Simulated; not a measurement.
**Alpha-Ga2Se3 ferroelectric layer monolayer in a perpendicular field**

Wanted: the out-of-plane response of the alpha-Ga2Se3 ferroelectric layer monolayer. A positive field points along +c.

Main program and level: unnamed code; plane-wave DFT, PBE-D3(BJ), built-in PAW (set soft_1); PAW set soft_1, in the first sound run; inputs show where later runs differ.

## (1) Starting point

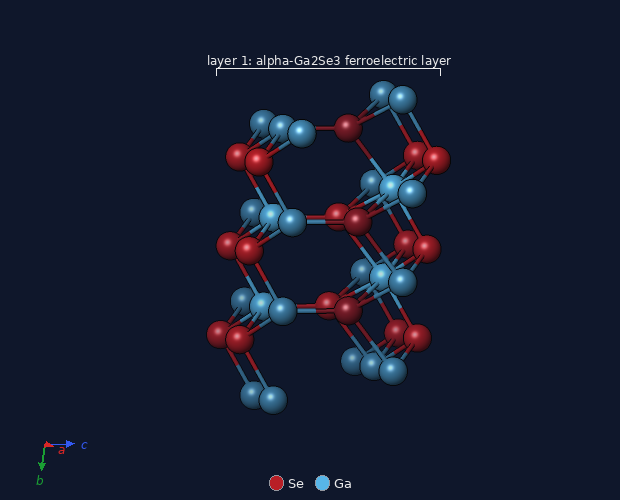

Start, viewed from the side, with the c axis across the page; selenium red, gallium blue. 1×2×1 cells are drawn. Some periodic images of atoms are drawn too.

The cell holds 5 atoms: 3 Se and 2 Ga. Its edges and angles: a = 3.840 Å, b = 3.840 Å, c = 44.170 Å, α = 90.0°, β = 90.0°, γ = 120.0°. Vacuum lies along c.

## (2) Relaxing the slab

The starting cell is a guess, so the in-plane lattice and the atoms are relaxed first, with the slab cut off from its images along the normal.

input.yaml reads:

```yaml
crystal:
  lattice:
    - [3.84, 0.0, 0.0]
    - [-1.92, 3.3255375505, 0.0]
    - [0.0, 0.0, 44.1701484463]
  atoms:
    - { symbol: Se, position: [0.0, 0.0, 0.425626824] }
    - { symbol: Ga, position: [0.3333333333, 0.6666666667, 0.4536891258] }
    - { symbol: Se, position: [0.3333333333, 0.6666666667, 0.5084772595] }
    - { symbol: Ga, position: [0.6666666667, 0.3333333333, 0.5460735201] }
    - { symbol: Se, position: [0.0, 0.0, 0.574373176] }
  periodic: [true, true, false]
kpoints:
  mp_grid: { grid: [12, 12, 1] }
hamiltonian:
  xc: pbe
  dispersion: d3bj
  pseudopotentials: { kind: paw, paw: { folder: soft_1 } }
scf:
  occupations: { method: fermi_dirac, width: 0.05 }
  convergence: { dr2_threshold: 1.0e-09 }
relax:
  f_tol: 0.004
  max_steps: 90
  cell: {}
output:
  write_potential: true
  write_density: true
  volumetric_format: npy
```

Started as:

```
$ dft run input.yaml --threads 4 --pin off --max-ram 6144MiB --backend cpu --events-out ev --progress --plain --runs-dir out
```

Numbers of over 12 decimals in the logs are rounded to 6 here.

What it wrote:

```text
Warning: relax.cell: scf.convergence.dr2_threshold = 1e-9 eV is looser than the 1.82103044212e-10 eV advised for a relaxation that steers and ends on the stress (1e-10 eV for each atom of the cell: 5, times the square of relax.cell.stress_2d_tol = 0.05 N/m over 16.6 Å (the atoms' height at the walk's start and 5 Å past either face), 3.017e-2 GPa, over a crystal's default 0.05). What an SCF threshold leaves in a stress goes as its square root, and in the free energy as the threshold itself, and one threshold admits the most on a small cell: [figures from the program's tests cut] Set scf.convergence.dr2_threshold to 1.82103044212e-10 eV or tighter. [rest of the remark cut]
Engine: dft, x86_64-unknown-linux-gnu
Pseudopotentials: kind: paw
Pseudopotential: Se, paw, valence charge 16, recommended cutoff 420 eV (normal), soft_1/Se.paw
Pseudopotential: Ga, paw, valence charge 13, recommended cutoff 420 eV (normal), soft_1/Ga.paw
Functional definition: PBE
  parameter kappa = 0.804
  parameter beta = 0.066725
  exchange = pbe_x(kappa = kappa, mu = beta*pi^2/3)
  correlation = pbe_c(beta = beta)
Crystal: 5 atoms, lattice volume = 564.056 Å³
Basis set: ecut = 420 eV, 10983 PW (Γ), exchange–correlation on 54×54×600 points (8 copies of the dense FFT grid, shifted against one another)
Bands: 45, of which v1, the nominal top of the filled ones, is band 37 counted from 1 (36 counted from 0)
Symmetry: 6 space group operations
Space group: P3m1 (ITA 156), of the structure as read, at distance tolerance 8.3e-5 Å
k-points: 19 of 144 (time reversal used)
Non-local potential: Se, projectors of the file, l = 0: 2, l = 1: 2, l = 2: 3, l = 3: 1
Non-local potential: Ga, projectors of the file, l = 0: 2, l = 1: 2, l = 2: 3, l = 3: 1
PAW form: soft (Blöchl's): semilocal exchange-correlation on the pseudo side does not see the compensation charge
PAW one-centre angular grid: Se, 590 points (default); XC on 64 Gauss nodes
PAW one-centre angular grid: Ga, 590 points (default); XC on 64 Gauss nodes
Initial density: superposition of atomic densities (neutral atoms: chi_scale 0, normalization atom)
Initial wavefunctions: pseudopotential atomic-orbital guess
Functional: x = pbe(κ = 0.804, μ = 0.219515), c = pbe(β = 0.066725)
iter 1 solved again at ethr=2.94e-3 eV; its pass at ethr=3.10e-3 eV (dr2=2.17e0 eV) is discarded
SCF iter   1: F=—  HF=-23977.490254 eV  |F-HF|=—  |Δ(HF+E_count)|=         —  Δρ=1.71e-2  dr2=2.18e0  ethr=2.94e-3  ⟨swp⟩=1.3  Hψ=5561  notcnv=0
preconditioner: auto → Resta (q_TF=auto, 1.945 Å⁻¹)  ε∞=1.6  [insulator: Δε(μ)=1.489 eV  Ē_g=13.732 eV  σ=0.050 eV  W_gap=1.00  n_scr=68 (ndim 8)  ℏωp=10.4 eV  f_vac=0.765  D(μ)=0.00/eV (n_scr^D=0)  ε∞_Penn≈1.6  vacuum switching on, ρ_ref=1.4e-2 e/Å³]
SCF iter   2: F=—  HF=-23977.364228 eV  |F-HF|=—  |Δ(HF+E_count)|=   1.26e-1  Δρ=9.63e-3  dr2=5.57e0  ethr=2.94e-3  ⟨swp⟩=4.8  Hψ=2598  notcnv=0  defer=54  recentre
preconditioner: auto → LDOS  [insulator: Δε(μ)=0.245 eV  Ē_g=13.881 eV  σ=0.050 eV  W_gap=0.83  n_scr=68 (ndim 8)  ℏωp=10.4 eV  f_vac=0.767  D(μ)=0.42/eV (n_scr^D=4)  ε∞_Penn≈1.6  β→1.0]
SCF iter   3: F=—  HF=-23977.140546 eV  |F-HF|=—  |Δ(HF+E_count)|=   2.24e-1  Δρ=9.61e-3  dr2=1.07e0  ethr=2.94e-3  ⟨swp⟩=4.4  Hψ=1347  notcnv=0  defer=40
SCF iter   4: F=—  HF=-23977.078889 eV  |F-HF|=—  |Δ(HF+E_count)|=   6.17e-2  Δρ=2.92e-3  dr2=2.83e-1  ethr=1.45e-3  ⟨swp⟩=3.6  Hψ=1296  notcnv=0  defer=55
SCF iter   5: F=—  HF=-23977.029187 eV  |F-HF|=—  |Δ(HF+E_count)|=   4.97e-2  Δρ=1.21e-3  dr2=3.85e-2  ethr=3.83e-4  ⟨swp⟩=4.5  Hψ=1494  notcnv=0  defer=53
SCF iter   6: F=—  HF=-23977.023778 eV  |F-HF|=—  |Δ(HF+E_count)|=   5.41e-3  Δρ=3.81e-4  dr2=5.65e-4  ethr=5.20e-5  ⟨swp⟩=3.4  Hψ=1389  notcnv=0  defer=45
SCF iter   7: F=—  HF=-23977.023957 eV  |F-HF|=—  |Δ(HF+E_count)|=   1.79e-4  Δρ=1.29e-4  dr2=8.58e-5  ethr=7.64e-7  ⟨swp⟩=3.3  Hψ=1751  notcnv=0  defer=45
SCF iter   8: F=—  HF=-23977.023936 eV  |F-HF|=—  |Δ(HF+E_count)|=   2.05e-5  Δρ=3.33e-5  dr2=4.32e-6  ethr=1.16e-7  ⟨swp⟩=2.6  Hψ=1409  notcnv=0  defer=45
SCF iter   9: F=—  HF=-23977.023921 eV  |F-HF|=—  |Δ(HF+E_count)|=   1.50e-5  Δρ=8.05e-6  dr2=1.29e-6  ethr=5.84e-9  ⟨swp⟩=2.9  Hψ=1570  notcnv=0  defer=45
SCF iter  10: F=—  HF=-23977.023921 eV  |F-HF|=—  |Δ(HF+E_count)|=   2.86e-8  Δρ=4.45e-6  dr2=6.47e-7  ethr=1.74e-9  ⟨swp⟩=2.4  Hψ=1452  notcnv=0  defer=45
SCF iter  11: F=—  HF=-23977.023921 eV  |F-HF|=—  |Δ(HF+E_count)|=   2.60e-8  Δρ=1.93e-6  dr2=4.51e-8  ethr=8.74e-10  ⟨swp⟩=2.0  Hψ=948  notcnv=0  defer=45
SCF iter  12: F=—  HF=-23977.023921 eV  |F-HF|=—  |Δ(HF+E_count)|=   5.40e-9  Δρ=7.14e-7  dr2=5.35e-9  ethr=6.10e-11  ⟨swp⟩=2.9  Hψ=1290  notcnv=0  defer=45
SCF iter  13: F=—  HF=-23977.023921 eV  |F-HF|=—  |Δ(HF+E_count)|=   3.31e-9  Δρ=3.20e-7  dr2=3.47e-9  ethr=1.35e-12  ⟨swp⟩=10.1  Hψ=5722  notcnv=0
SCF iter  14: F=-23977.023921 eV  HF=-23977.023921 eV  |F-HF|=2.91e-10  |Δ(HF+E_count)|=   1.56e-9  Δρ=9.62e-8  dr2=9.59e-11  ethr=1.35e-12  ⟨swp⟩=7.0  Hψ=5090  notcnv=0
SCF 1 converged in 14 iterations: F = -23977.023921 eV  dr2 = 9.59e-11
  greatest PAW one-centre occupation: 1.000 electrons in one spin orbital (limit 2), on the Se atom at site 4 (counted from 0), in its partial waves of l = 2
relax step   1: F+E_penalty+E_count = -23977.02392142 eV  Δ(F+E_penalty+E_count) = +0.000e0 eV  max|allowed force component| = 7.771e-1 eV/Å  Δτ_max = 0.0000 Å  P = -2.501 N/m  Ω = 564.056 Å³  fix = [c, alpha, beta]  reactions: c -0.000 N/m  (14 SCF iters, accepted)
Crystal: 5 atoms, lattice volume = 558.683 Å³
Basis set: ecut = 420 eV, 10899 PW (Γ), exchange–correlation on 54×54×600 points (8 copies of the dense FFT grid, shifted against one another)
Initial density: handed on by an earlier stage of this run
Initial wavefunctions: those handed on with the density
iter 1 solved again at ethr=2.59e-4 eV; its pass at ethr=3.10e-3 eV (dr2=1.91e-1 eV) is discarded
SCF iter   1: F=—  HF=-23977.130269 eV  |F-HF|=—  |Δ(HF+E_count)|=         —  Δρ=6.27e-3  dr2=1.92e-1  ethr=2.59e-4  ⟨swp⟩=3.7  Hψ=4377  notcnv=0
preconditioner: auto → Resta (q_TF=auto, 1.948 Å⁻¹)  ε∞=1.5  [insulator: Δε(μ)=1.079 eV  Ē_g=14.350 eV  σ=0.050 eV  W_gap=1.00  n_scr=68 (ndim 8)  ℏωp=10.4 eV  f_vac=0.778  D(μ)=0.00/eV (n_scr^D=0)  ε∞_Penn≈1.5  vacuum switching on, ρ_ref=1.5e-2 e/Å³]
SCF iter   2: F=—  HF=-23977.193467 eV  |F-HF|=—  |Δ(HF+E_count)|=   6.32e-2  Δρ=4.02e-3  dr2=1.11e0  ethr=2.59e-4  ⟨swp⟩=5.3  Hψ=2425  notcnv=0  defer=46  recentre
[...]
SCF iter   3: F=—  HF=-23977.130629 eV  |F-HF|=—  |Δ(HF+E_count)|=   6.34e-3  Δρ=1.32e-3  dr2=1.19e-2  ethr=2.67e-5  ⟨swp⟩=3.7  Hψ=1376  notcnv=0  defer=43
SCF iter   4: F=—  HF=-23977.129608 eV  |F-HF|=—  |Δ(HF+E_count)|=   1.02e-3  Δρ=7.37e-4  dr2=1.17e-3  ethr=1.61e-5  ⟨swp⟩=2.6  Hψ=1027  notcnv=0  defer=43
SCF iter   5: F=—  HF=-23977.129671 eV  |F-HF|=—  |Δ(HF+E_count)|=   6.30e-5  Δρ=1.20e-4  dr2=6.20e-5  ethr=1.58e-6  ⟨swp⟩=3.1  Hψ=1613  notcnv=0  defer=43
SCF iter   6: F=—  HF=-23977.129672 eV  |F-HF|=—  |Δ(HF+E_count)|=   1.19e-6  Δρ=3.16e-5  dr2=6.30e-6  ethr=8.38e-8  ⟨swp⟩=2.8  Hψ=1481  notcnv=0  defer=43
SCF iter   7: F=—  HF=-23977.129657 eV  |F-HF|=—  |Δ(HF+E_count)|=   1.49e-5  Δρ=1.07e-5  dr2=8.00e-7  ethr=8.52e-9  ⟨swp⟩=2.7  Hψ=1392  notcnv=0  defer=44
SCF iter   8: F=—  HF=-23977.129657 eV  |F-HF|=—  |Δ(HF+E_count)|=   1.17e-7  Δρ=6.45e-6  dr2=1.20e-7  ethr=1.08e-9  ⟨swp⟩=2.8  Hψ=1543  notcnv=0  defer=44
SCF iter   9: F=—  HF=-23977.129657 eV  |F-HF|=—  |Δ(HF+E_count)|=   2.30e-8  Δρ=1.65e-6  dr2=7.25e-9  ethr=1.62e-10  ⟨swp⟩=2.6  Hψ=1336  notcnv=0  defer=44
SCF iter  10: F=—  HF=-23977.129657 eV  |F-HF|=—  |Δ(HF+E_count)|=   7.35e-9  Δρ=4.30e-7  dr2=1.09e-9  ethr=9.80e-12  ⟨swp⟩=2.9  Hψ=1585  notcnv=0  defer=44
SCF iter  11: F=-23977.129657 eV  HF=-23977.129657 eV  |F-HF|=2.18e-11  |Δ(HF+E_count)|=  3.46e-10  Δρ=1.65e-7  dr2=1.96e-10  ethr=1.35e-12  ⟨swp⟩=9.3  Hψ=5542  notcnv=0
SCF 3 converged in 11 iterations: F = -23977.129657 eV  dr2 = 1.96e-10
relax step   3: F+E_penalty+E_count = -23977.12965733 eV  Δ(F+E_penalty+E_count) = -1.950e-2 eV  max|allowed force component| = 1.440e-1 eV/Å  Δτ_max = 0.0610 Å  P = -0.344 N/m  Ω = 552.950 Å³  energy of the carried Pulay correction = +3.895e-4 eV  fix = [c, alpha, beta]  reactions: c -0.000 N/m  (11 SCF iters, accepted)
[...]
relax step   4: F+E_penalty+E_count = -23977.13133947 eV  Δ(F+E_penalty+E_count) = -1.682e-3 eV  max|allowed force component| = 5.515e-2 eV/Å  Δτ_max = 0.0052 Å  P = -0.132 N/m  Ω = 550.837 Å³  energy of the carried Pulay correction = +4.644e-4 eV  fix = [c, alpha, beta]  reactions: c -0.000 N/m  (9 SCF iters, accepted)
[...]
relax step   5: F+E_penalty+E_count = -23977.13165882 eV  Δ(F+E_penalty+E_count) = -3.194e-4 eV  max|allowed force component| = 2.290e-3 eV/Å  Δτ_max = 0.0038 Å  P = -0.011 N/m  Ω = 549.886 Å³  energy of the carried Pulay correction = +4.983e-4 eV  fix = [c, alpha, beta]  reactions: c -0.000 N/m  (8 SCF iters, accepted)
Initial wavefunctions: pseudopotential atomic-orbital guess (no wavefunctions were taken with the density)
iter 1 solved again at ethr=8.57e-7 eV; its pass at ethr=3.10e-3 eV (dr2=6.34e-4 eV) is discarded
SCF iter   1: F=—  HF=-23977.131128 eV  |F-HF|=—  |Δ(HF+E_count)|=         —  Δρ=1.47e-5  dr2=4.05e-7  ethr=8.57e-7  ⟨swp⟩=4.9  Hψ=7248  notcnv=0
eigensolver tolerance schedule: the retry pair's looser diagonalisation over-reported the residual by 1567.31 of it (diagonalisation noise at 0.77 of the residual, at the tolerance the schedule requests for it); recorded, not acted on — ethr = c·dr2/N_el stays at c = 1.0e-1
preconditioner: auto → Resta (q_TF=auto, 1.953 Å⁻¹)  ε∞=1.5  [insulator: Δε(μ)=1.041 eV  Ē_g=14.270 eV  σ=0.050 eV  W_gap=1.00  n_scr=56 (ndim 8)  ℏωp=10.5 eV  f_vac=0.774  D(μ)=0.00/eV (n_scr^D=0)  ε∞_Penn≈1.5  vacuum switching on, ρ_ref=1.5e-2 e/Å³]
SCF iter   2: F=—  HF=-23977.131117 eV  |F-HF|=—  |Δ(HF+E_count)|=   1.04e-5  Δρ=1.39e-5  dr2=4.71e-7  ethr=5.47e-10  ⟨swp⟩=4.0  Hψ=2479  notcnv=0
SCF iter   3: F=—  HF=-23977.131117 eV  |F-HF|=—  |Δ(HF+E_count)|=   2.30e-8  Δρ=2.56e-6  dr2=9.50e-8  ethr=5.47e-10  ⟨swp⟩=2.0  Hψ=1511  notcnv=0
SCF iter   4: F=—  HF=-23977.131117 eV  |F-HF|=—  |Δ(HF+E_count)|=   1.52e-8  Δρ=2.25e-6  dr2=5.00e-7  ethr=1.28e-10  ⟨swp⟩=3.0  Hψ=1483  notcnv=0
SCF iter   5: F=—  HF=-23977.131117 eV  |F-HF|=—  |Δ(HF+E_count)|=   4.58e-8  Δρ=5.12e-7  dr2=1.85e-8  ethr=1.28e-10  ⟨swp⟩=2.0  Hψ=967  notcnv=0
SCF iter   6: F=-23977.131117 eV  HF=-23977.131117 eV  |F-HF|=6.91e-10  |Δ(HF+E_count)|=   1.57e-9  Δρ=2.67e-7  dr2=4.88e-10  ethr=1.35e-12  ⟨swp⟩=12.6  Hψ=6900  notcnv=0
SCF 6 converged in 6 iterations: F = -23977.131117 eV  dr2 = 4.88e-10
relax step   6: F+E_penalty+E_count = -23977.13111742 eV  Δ(F+E_penalty+E_count) = +5.414e-4 eV  max|allowed force component| = 2.259e-3 eV/Å  Δτ_max = 0.0000 Å  P = -0.009 N/m  Ω = 549.886 Å³  fix = [c, alpha, beta]  reactions: c -0.000 N/m  stress off target by 9.00e-3 N/m on what of the cell is left free  SCF on the basis re-selected at this cell (its energy is not comparable with the rows above)  (6 SCF iters)
basis re-selected at this cell: Δ(F+E_penalty+E_count) = +5.414e-4 eV, ΔP = +0.002 N/m vs the last step (what re-selecting the basis moved, of the pressure what is left beyond the Pulay correction that the steps carried, after the strain that the cell walked since its last selection, with what the two solves' SCF thresholds leave and, on support functions, any second-order correction that the steps lacked; it is no m [...]
SCF converged after 6 iterations
Free energy (F): -23977.131117 eV
Harris-Foulkes:  -23977.131117 eV  (|F-HF|=6.91e-10)
Internal energy: -23977.131116 eV  (E = F + TS)
E sigma→0 (E₀):  -23977.131116 eV
Entropy (-TS):   -0.000002 eV (-0.000 meV/atom)
Fermi energy:    -4.854482 eV
--- Per-component energies (eV) ---
  E_band       = -2243.633416
  E_kinetic    = 554.909339
  E_local      = -339003.019185  (includes V_loc(G=0)·N_el)
  E_nonlocal   = -1247.098117
  E_hartree    = 169608.798802
  E_xc         = -380.830645
  E_vxc        = -381.669322  (∫ρ·V_xc dr)
  E_paw        = -10376.621861  (= ΣΔE_a)
  E_vpaw       = -1384.355763  (= ΣTr[D̂ρ^β])
  E_aug_tail   = -0.001541  (compensation charges beyond the density's cutoff)
  E_ewald      = 156868.021909
  E_disp       = -1.289817  (pairwise vdW)
  E_smearing   = -0.000002  (= −TS)
  E_closure    = -0.000000  (closes the sum)
  Σ components = -23977.131117   (vs F -23977.131117, Δ=0.00e0)
--- Forces (eV/Å), atoms counted from 1 ---
  atom   1  Se     0.00000000     0.00000000    -0.00113254
  atom   2  Ga     0.00000000     0.00000000     0.00043287
  atom   3  Se     0.00000000     0.00000000     0.00225888
  atom   4  Ga    -0.00000000    -0.00000000    -0.00210240
  atom   5  Se     0.00000000    -0.00000000     0.00054497
  max |Σ_I F_I| component: 1.78e-6 eV/Å
--- 2D stress c σ (N/m, compression-positive) ---
       -0.009001       0.000000      -0.000000
        0.000000      -0.009001      -0.000000
       -0.000000      -0.000000      -0.000000
  P = ½ c Tr σ = -0.0090 N/m
--- Band table (eV; the first three rows and the last of 19) ---
  k-point 0: bands = [... 33 lower, -5.7666, -5.7666, -5.6296, -5.6296, -4.3854, -3.3747, -1.7060, -1.0239, ... 4 higher]
  k-point 1: bands = [... 33 lower, -6.3988, -6.0727, -5.8471, -5.4716, -3.9357, -2.9683, -1.4294, -1.2407, ... 4 higher]
  k-point 2: bands = [... 33 lower, -6.7700, -6.5039, -6.3441, -5.4261, -3.4394, -2.6913, -1.7047, -0.8527, ... 4 higher]
  k-point 18: bands = [... 33 lower, -8.2740, -7.9030, -7.4733, -5.9685, -3.4719, -2.9231, -1.2959, -0.4161, ... 4 higher]
  the weakly bound empty levels are not read free of the cell's end (no_gap_told)
--- Relaxed structure (5 steps of the walk, 5 accepted, 1 SCFs on fresh bases) ---
  F+E_penalty+E_count = -23977.13111742 eV   max|allowed force component| = 2.259e-3 eV/Å   (the final SCF, on the basis selected at the relaxed cell)
  cell:  # Å, volume = 549.8862 Å³
    - [3.791462, 0, 0]
    - [-1.895731, 3.283502, 0]
    - [0, 0, 44.1701484463]
  atoms:
    - { symbol: Se, position: [-1.0065607286390492e-17, -3.3306690739077814e-17, 0.428839] }
    - { symbol: Ga, position: [0.333333, 0.666667, 0.454969] }
    - { symbol: Se, position: [0.333333, 0.666667, 0.507994] }
    - { symbol: Ga, position: [0.666667, 0.333333, 0.544025] }
    - { symbol: Se, position: [-1.7694063906990493e-17, -3.3306690739077814e-17, 0.572413] }
```

Run time: 60 s. Hardware: 4 threads of AMD EPYC 7R13 (Zen 3), shared host; peak memory 1.2 GiB; 3.9 min of CPU time.

Relaxation path:

| step | energy less that of the first step (eV) | largest force component (eV/Å) | volume (Å³) |
| --- | --- | --- | --- |
| 1 | 0.0000 | 0.7771 | 564.06 |
| 2 | -0.0862 | 0.4451 | 558.68 |
| 3 | -0.1057 | 0.1440 | 552.95 |
| 4 | -0.1074 | 0.0551 | 550.84 |
| 5 | -0.1077 | 0.0023 | 549.89 |
| 6* | -0.1072 | 0.0023 | 549.89 |

Relaxation steps marked * repeat the geometry before them on a plane-wave basis chosen anew for their cell, so energy and pressure can jump there.

The run keeps the 6 symmetry operations that it works with, so distortions that break them were not tested.

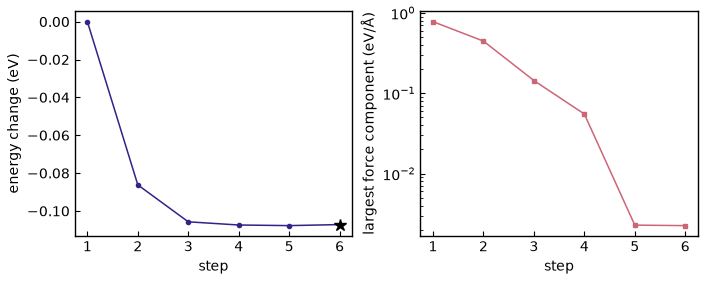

Energy and largest force along the relaxation. Stars mark steps on a basis chosen anew.

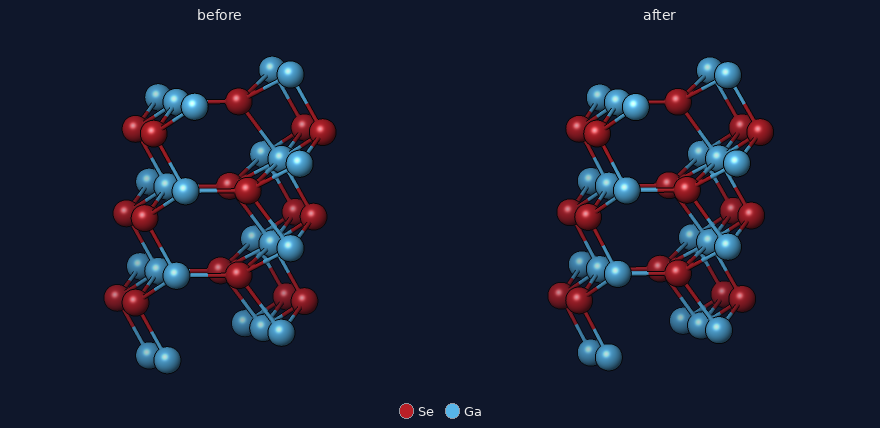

The structure before and after the relaxation, drawn at the same scale.

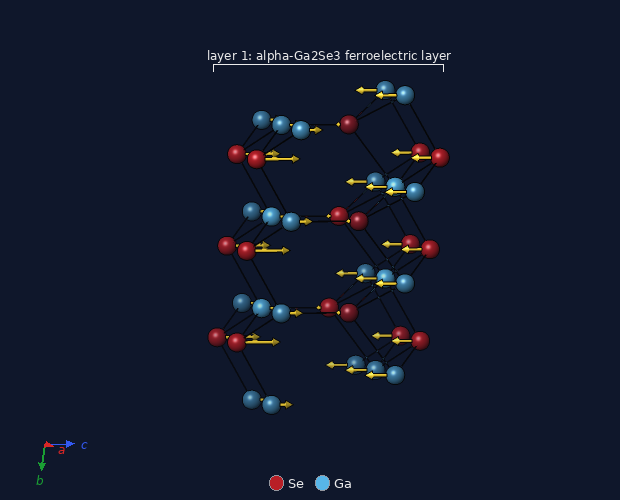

Displacements in the relaxation, exaggerated, measured against the changing cell; the longest in the cell stands for 0.14 Å. 1×2×1 cells are drawn. Some periodic images of atoms are drawn too.

| cell as run | before | after | change |
| --- | --- | --- | --- |
| a (Å) | 3.840 | 3.791 | -1.3 % |
| b (Å) | 3.840 | 3.791 | -1.3 % |

The atoms that moved most (Å, along periodic axes as changes of fractional coordinates times the final cell, across vacuum about the mean position):

| atom | dx | dy | dz | length |
| --- | --- | --- | --- | --- |
| Se1 | 0.000 | 0.000 | 0.142 | 0.142 |
| Ga4 | 0.000 | 0.000 | -0.091 | 0.091 |
| Se5 | 0.000 | 0.000 | -0.087 | 0.087 |
| Ga2 | 0.000 | 0.000 | 0.057 | 0.057 |
| Se3 | 0.000 | 0.000 | -0.021 | 0.021 |

Final coordinates:

```xyz
5
Lattice="3.7915 0.0000 0.0000 -1.8957 3.2835 0.0000 0.0000 0.0000 44.1701" Properties=species:S:1:pos:R:3
Se    0.0000    0.0000   18.9419
Ga    0.0000    2.1890   20.0961
Se    0.0000    2.1890   22.4382
Ga    1.8957    1.0945   24.0296
Se    0.0000    0.0000   25.2835
```

The lattice constant a goes from 3.840 to 3.791 Å.

[end of part 1 of 3]

[Logs are printed without paths, hosts, clocks, repeated set-up lines and the standing remarks that a program may print on its own settings, such as how far it seeks lower states.]

[Hosts, paths, dates, database ids (printed as entryN), source tags and the programs' standing remarks are cut or masked in the printed files.]

[Maps of the electrostatic potential energy from the program leave out the sawtooth potential of an applied field or a dipole correction, so their vacuum need not be flat; planar profiles and work functions include it.]
